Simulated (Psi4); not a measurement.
**C3H4F2 (SMILES F/C=C\CF) at SVWN5/6-31G(d) (spherical functions)**

Aim: the energy change on altering one bond length of C3H4F2 at SVWN5/6-31G* (spherical functions), from 2 runs. 

The calculation is run with Psi4 1.11.

3 further runs of the same task are left out: 3 set aside as unsound or not needed.

### 1 The structure to begin with

The species is C3H4F2 (9 atoms), meant as a singlet with charge 0. SMILES: `F/C=C\CF`. The shape is that of a PBE0-D4/def2-TZVP optimisation. This is one conformer, not always the lowest.

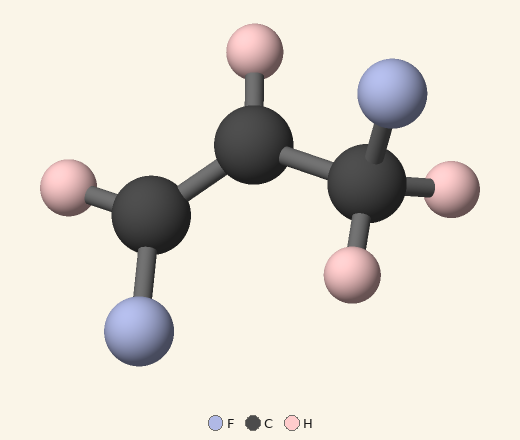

Viewed from a chosen angle; fluorine light blue, carbon dark grey, hydrogen pink.

### 2 Energy and gradient at SVWN5/6-31G(d) (spherical functions)

File c3h4f2.xyz:

```xyz
9
C3H4F2
F     -1.771300     0.696200    -0.764200
C     -0.756800    -0.083800    -1.148800
C      0.269900    -0.355400    -0.364300
C      0.439500     0.155200     1.019400
F      1.656600     0.811400     1.133700
H     -0.888900    -0.458700    -2.156900
H      1.042400    -1.001300    -0.765600
H      0.449800    -0.666700     1.742700
H     -0.352600     0.856800     1.286900
```

File calc.py:

```python
import psi4

psi4.set_memory('2200 MB')
psi4.set_num_threads(1)
psi4.core.set_output_file('run.log', False)

with open('c3h4f2.xyz') as f:
    atoms = ''.join(f.readlines()[2:])
molecule = psi4.geometry('0 1\n' + atoms + 'symmetry c1')

psi4.set_options({
    'basis': '6-31G*',
    'reference': 'rks',
    'puream': True,
    'e_convergence': 1e-09,
    'd_convergence': 1e-08,
    'scf_type': 'pk',
    'dft_radial_points': 99,
    'dft_spherical_points': 590,
})

e, wfn = psi4.gradient('scf', dft_functional={"name": "SVWN5", "x_functionals": {"LDA_X": {}}, "c_functionals": {"LDA_C_VWN": {}}}, return_wfn=True)
print('gradient / Eh bohr^-1')
print(e.np.round(6))
print(f'energy = {wfn.energy():.10f} Eh')
for k, v in sorted(psi4.core.scalar_variables().items()):
    print(f'{k:45s} {v:18.10f}')
```

Run with:

```sh
$ python calc.py
```

run.log:

```text
gradient() will perform analytic gradient computation.

   => Loading Basis Set <=

    Name: 6-31G*
    Role: ORBITAL
    Keyword: BASIS

         ---------------------------------------------------------
                                   SCF
                              RKS Reference
                        1 Threads,   2098 MiB Core
         ---------------------------------------------------------

  ==> Geometry <==

    Molecular point group: c1
    Full point group: C1

    Geometry (in Angstrom), charge = 0, multiplicity = 1:

       Center              X                  Y                   Z               Mass
    ------------   -----------------  -----------------  -----------------  -----------------
         F           -1.739321073167     0.389206062966    -0.779623263286    18.998403162730
         C           -0.724821073167    -0.390793937034    -1.164223263286    12.000000000000
         C            0.301878926833    -0.662393937034    -0.379723263286    12.000000000000
         C            0.471478926833    -0.151793937034     1.003976736714    12.000000000000
         F            1.688578926833     0.504406062966     1.118276736714    18.998403162730
         H           -0.856921073167    -0.765693937034    -2.172323263286     1.007825032230
         H            1.074378926833    -1.308293937034    -0.781023263286     1.007825032230
         H            0.481778926833    -0.973693937034     1.727276736714     1.007825032230
         H           -0.320621073167     0.549806062966     1.271476736714     1.007825032230

  Running in c1 symmetry.

  Rotational constants: A =      0.46133  B =      0.08861  C =      0.08056 [cm^-1]
  Rotational constants: A =  13830.45688  B =   2656.43761  C =   2415.24572 [MHz]
  Nuclear repulsion =  168.442552110584870

  Charge       = 0
  Multiplicity = 1
  Electrons    = 40
  Nalpha       = 20
  Nbeta        = 20

  ==> Algorithm <==

  SCF Algorithm Type is PK.
  DIIS enabled.
  MOM disabled.
  Fractional occupation disabled.
  Guess Type is SAD.
  Energy threshold   = 1.00e-09
  Density threshold  = 1.00e-08
  Integral threshold = 1.00e-12

  ==> Primary Basis <==

  Basis Set: 6-31G*
    Blend: 6-31G*
    Number of shells: 38
    Number of basis functions: 78
    Number of Cartesian functions: 83
    Spherical Harmonics?: true
    Max angular momentum: 2

  ==> DFT Potential <==

   => LibXC <=

    Version 7.1.2

   => Composite Functional: SVWN5 <=

    Slater exchange
    Vosko, Wilk & Nusair (VWN5)

    Deriv               =              1
    GGA                 =          FALSE
    Meta                =          FALSE

    Exchange Hybrid     =          FALSE
    MP2 Hybrid          =          FALSE

   => Exchange Functionals <=

    1.0000         XC_LDA_X

   => Correlation Functionals <=

    1.0000     XC_LDA_C_VWN

   => LibXC Density Thresholds  <==

    XC_LDA_C_VWN:  1.00E-15
    XC_LDA_X:  1.00E-15

   => Molecular Quadrature <=

    Radial Scheme          =       TREUTLER
    Pruning Scheme         =           NONE
    Nuclear Scheme         =       TREUTLER

    Blocking Scheme        =         OCTREE
    BS radius alpha        =              1
    Pruning alpha          =              1
    Radial Points          =             99
    Spherical Points       =            590
    Total Points           =         494916
    Total Blocks           =           3574
    Max Points             =            256
    Max Functions          =             76
    Weights Tolerance      =       1.00E-15

  ==> Integral Setup <==

  Using in-core PK algorithm.
   Calculation information:
      Number of atoms:                   9
      Number of AO shells:              38
      Number of primitives:             91
      Number of atomic orbitals:        83
      Number of basis functions:        78

      Integral cutoff                 1.00e-12
      Number of threads:                 1

  Performing in-core PK
  Using 9495642 doubles for integral storage.
  We computed 250358 shell quartets total.
  Whereas there are 274911 unique shell quartets.

  ==> DiskJK: Disk-Based J/K Matrices <==

    J tasked:                  Yes
    K tasked:                   No
    wK tasked:                  No
    Memory [MiB]:             1339
    Schwarz Cutoff:          1E-12

  Cached 100.0% of DFT collocation blocks in 0.229 [GiB].

  Minimum eigenvalue in the overlap matrix is 3.6093697180E-03.
  Reciprocal condition number of the overlap matrix is 7.6521712999E-04.
    Using symmetric orthogonalization.

  ==> Pre-Iterations <==

  SCF Guess: Superposition of Atomic Densities via on-the-fly atomic UHF (no occupation information).

   -------------------------
    Irrep   Nso     Nmo
   -------------------------
     A         78      78
   -------------------------
    Total      78      78
   -------------------------

  ==> Iterations <==

                        Total Energy        Delta E     RMS |[F,P]|

   @RKS iter SAD:  -313.64043701041049   -3.13640e+02   0.00000e+00
   @RKS iter   1:  -313.70832098854316   -6.78840e-02   9.36651e-03 ADIIS/DIIS
   @RKS iter   2:  -313.37269519930197    3.35626e-01   1.31547e-02 ADIIS/DIIS
   @RKS iter   3:  -313.94413447677687   -5.71439e-01   4.04896e-03 ADIIS/DIIS
   @RKS iter   4:  -313.98955468631294   -4.54202e-02   1.18336e-03 ADIIS/DIIS
   @RKS iter   5:  -313.99364349996836   -4.08881e-03   3.90604e-04 ADIIS/DIIS
   @RKS iter   6:  -313.99399698034830   -3.53480e-04   1.33759e-04 ADIIS/DIIS
   @RKS iter   7:  -313.99403742501721   -4.04447e-05   1.38219e-05 DIIS
   @RKS iter   8:  -313.99403782944478   -4.04428e-07   8.06240e-06 DIIS
   @RKS iter   9:  -313.99403799911761   -1.69673e-07   1.86223e-06 DIIS
   @RKS iter  10:  -313.99403800528523   -6.16762e-09   7.97571e-07 DIIS
   @RKS iter  11:  -313.99403800668972   -1.40449e-09   8.35843e-08 DIIS
   @RKS iter  12:  -313.99403800671121   -2.14868e-11   1.20135e-08 DIIS
   @RKS iter  13:  -313.99403800671109    1.13687e-13   2.08328e-09 DIIS
  Energy and wave function converged.

  ==> Post-Iterations <==

   Electrons on quadrature grid:
      Ntotal   =   40.0000000673 ; deviation = 6.734e-08

    Orbital Energies [Eh]
    ---------------------

    Doubly Occupied:

       1A    -24.111478     2A    -24.059976     3A     -9.861268
       4A     -9.844382     5A     -9.783655     6A     -1.119928
       7A     -1.063365     8A     -0.720466     9A     -0.621323
      10A     -0.532091    11A     -0.483004    12A     -0.456491
      13A     -0.433065    14A     -0.411115    15A     -0.403429
      16A     -0.369394    17A     -0.326419    18A     -0.279520
      19A     -0.275438    20A     -0.231348

    Virtual:

      21A     -0.030171    22A      0.067617    23A      0.081999
      24A      0.112430    25A      0.124978    26A      0.134965
      27A      0.151522    28A      0.259692    29A      0.348597
      30A      0.446659    31A      0.452465    32A      0.477328
      33A      0.512029    34A      0.535340    35A      0.568564
      36A      0.597004    37A      0.673057    38A      0.714446
      39A      0.786407    40A      0.811863    41A      0.831223
      42A      0.849187    43A      0.998880    44A      1.018389
      45A      1.095055    46A      1.130004    47A      1.191795
      48A      1.206165    49A      1.213431    50A      1.301916
      51A      1.327791    52A      1.337619    53A      1.401052
      54A      1.449916    55A      1.540415    56A      1.657924
      57A      1.718377    58A      1.739760    59A      1.769217
      60A      1.783756    61A      1.814128    62A      1.858818
      63A      1.894922    64A      1.941731    65A      1.999475
      66A      2.041560    67A      2.073952    68A      2.121853
      69A      2.209841    70A      2.283687    71A      2.331232
      72A      2.382208    73A      2.480447    74A      2.559929
      75A      2.709545    76A      2.825382    77A      2.922725
      78A      3.053087

    Final Occupation by Irrep:
              A
    DOCC [    20 ]
    NA   [    20 ]
    NB   [    20 ]

  @RKS Final Energy:  -313.99403800671109

   => Energetics <=

    Nuclear Repulsion Energy =            168.4425521105848702
    One-Electron Energy =                -769.3126316058214798
    Two-Electron Energy =                 323.1843073816270362
    DFT Exchange-Correlation Energy =     -36.3082658931015203
    Empirical Dispersion Energy =           0.0000000000000000
    VV10 Nonlocal Energy =                  0.0000000000000000
    Total Energy =                       -313.9940380067110937

Computation Completed

Properties will be evaluated at   0.000000,   0.000000,   0.000000 [a0]

Properties computed using the SCF density matrix

 Multipole Moments:

 ------------------------------------------------------------------------------------
     Multipole            Electronic (a.u.)      Nuclear  (a.u.)        Total (a.u.)
 ------------------------------------------------------------------------------------

 L = 1.  Multiply by 2.5417464519 to convert [e a0] to [Debye]
 Dipole X            :         -0.6699143            0.4028085           -0.2671058
 Dipole Y            :          2.6222297           -3.1846751           -0.5624454
 Dipole Z            :         -0.0021543           -0.2769026           -0.2790569
 Magnitude           :                                                    0.6823218

 ------------------------------------------------------------------------------------

	total time  =         11 seconds =       0.18 minutes

         ------------------------------------------------------------
                                   SCF GRAD
         ------------------------------------------------------------

  ==> Geometry <==

    Molecular point group: c1
    Full point group: C1

    Geometry (in Angstrom), charge = 0, multiplicity = 1:

       Center              X                  Y                   Z               Mass
    ------------   -----------------  -----------------  -----------------  -----------------
         F           -1.739321073167     0.389206062966    -0.779623263286    18.998403162730
         C           -0.724821073167    -0.390793937034    -1.164223263286    12.000000000000
         C            0.301878926833    -0.662393937034    -0.379723263286    12.000000000000
         C            0.471478926833    -0.151793937034     1.003976736714    12.000000000000
         F            1.688578926833     0.504406062966     1.118276736714    18.998403162730
         H           -0.856921073167    -0.765693937034    -2.172323263286     1.007825032230
         H            1.074378926833    -1.308293937034    -0.781023263286     1.007825032230
         H            0.481778926833    -0.973693937034     1.727276736714     1.007825032230
         H           -0.320621073167     0.549806062966     1.271476736714     1.007825032230

  Nuclear repulsion =  168.442552110584870

  ==> Basis Set <==

  Basis Set: 6-31G*
    Blend: 6-31G*
    Number of shells: 38
    Number of basis functions: 78
    Number of Cartesian functions: 83
    Spherical Harmonics?: true
    Max angular momentum: 2

  ==> DirectJKGrad: Integral-Direct SCF Gradients <==

    Gradient:                    1
    J tasked:                  Yes
    K tasked:                   No
    wK tasked:                  No
    Integrals threads:           1
    Schwarz Cutoff:          1E-12

  ==> DFT Potential <==

   => LibXC <=

    Version 7.1.2

   => Composite Functional: SVWN5 <=

    Slater exchange
    Vosko, Wilk & Nusair (VWN5)

    Deriv               =              1
    GGA                 =          FALSE
    Meta                =          FALSE

    Exchange Hybrid     =          FALSE
    MP2 Hybrid          =          FALSE

   => Exchange Functionals <=

    1.0000         XC_LDA_X

   => Correlation Functionals <=

    1.0000     XC_LDA_C_VWN

   => LibXC Density Thresholds  <==

    XC_LDA_C_VWN:  1.00E-15
    XC_LDA_X:  1.00E-15

   => Molecular Quadrature <=

    Radial Scheme          =       TREUTLER
    Pruning Scheme         =           NONE
    Nuclear Scheme         =       TREUTLER

    Blocking Scheme        =         OCTREE
    BS radius alpha        =              1
    Pruning alpha          =              1
    Radial Points          =             99
    Spherical Points       =            590
    Total Points           =         494916
    Total Blocks           =           3574
    Max Points             =            256
    Max Functions          =             76
    Weights Tolerance      =       1.00E-15

  -Total Gradient:
     Atom            X                  Y                   Z
    ------   -----------------  -----------------  -----------------
       1       -0.001293213448     0.000822173489    -0.000656472444
       2        0.010242523431    -0.007903216188    -0.003061229491
       3       -0.003722382294    -0.002290826468    -0.012247890044
       4       -0.012720242464    -0.003967632184     0.010160262878
       5        0.002117618873     0.001891245281     0.001144632077
       6        0.001078358076     0.003478374492     0.009544171868
       7       -0.007026501570     0.005309874452     0.002505986181
       8        0.001715647131     0.007607932337    -0.006094181273
       9        0.009590729338    -0.004946036249    -0.001285438669

	total time  =          3 seconds =       0.05 minutes
```

On the terminal:

```text
gradient / Eh bohr^-1
[[-0.001293  0.000822 -0.000656]
 [ 0.010243 -0.007903 -0.003061]
 [-0.003722 -0.002291 -0.012248]
 [-0.01272  -0.003968  0.01016 ]
 [ 0.002118  0.001891  0.001145]
 [ 0.001078  0.003478  0.009544]
 [-0.007027  0.00531   0.002506]
 [ 0.001716  0.007608 -0.006094]
 [ 0.009591 -0.004946 -0.001285]]
energy = -313.9940380067 Eh
CURRENT ENERGY                                   -313.9940380067
CURRENT REFERENCE ENERGY                         -313.9940380067
DD SOLVATION ENERGY                                 0.0000000000
DFT FUNCTIONAL TOTAL ENERGY                      -313.9940380067
DFT TOTAL ENERGY                                 -313.9940380067
DFT VV10 ENERGY                                     0.0000000000
DFT XC ENERGY                                     -36.3082658931
GRID ELECTRONS ALPHA                               20.0000000337
GRID ELECTRONS BETA                                20.0000000337
GRID ELECTRONS TOTAL                               40.0000000673
NUCLEAR REPULSION ENERGY                          168.4425521106
ONE-ELECTRON ENERGY                              -769.3126316058
PCM POLARIZATION ENERGY                             0.0000000000
PE ENERGY                                           0.0000000000
SCF ITERATION ENERGY                             -313.9940380067
SCF ITERATIONS                                     13.0000000000
SCF TOTAL ENERGY                                 -313.9940380067
TWO-ELECTRON ENERGY                               323.1843073816
XC GRID RADIAL POINTS                              99.0000000000
XC GRID SPHERICAL POINTS                          590.0000000000
XC GRID TOTAL POINTS                           494916.0000000000
```

It took 16 s on 1 thread of AMD EPYC 7R43 (Zen 3), shared host; peak memory 0.54 GiB.

[end of part 1 of 2]
